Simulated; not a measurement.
# Layer-resolved density of states of Mo₂NF₂ MXene under Ti₂N(OH)₂ MXene

The density of states of Mo₂NF₂ MXene under Ti₂N(OH)₂ MXene, projected onto the atoms of each layer (PBE-D3(BJ), 18 × 18 k-points in the plane). Symbols along the top name the layers, the dashed line is the Fermi level. The brightest or darkest 1 % of values share one colour.

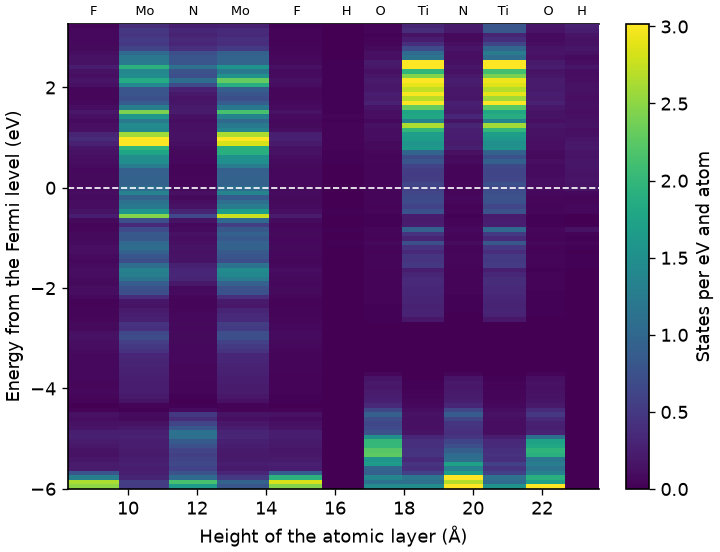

Within 1 eV of the Fermi level the Mo layers at 10.5 and 13.3 Å have the most states, 1.42 per eV and atom, and the H layer at 16.3 Å the fewest, 0.01. Only some of the empty bands were computed, so the map stops below the last of them and may lack states near its top. Both sheets share one cell in the plane, so at least one of them is strained.

Cost of the run (SCF, bands and DOS, PBE-D3(BJ), TiMoHNOF, 12 atoms, k-mesh 18×18×1, cutoff 420 eV): 40 s of wall time on 4 threads of Intel Xeon Platinum 8488C (Sapphire Rapids), shared host.
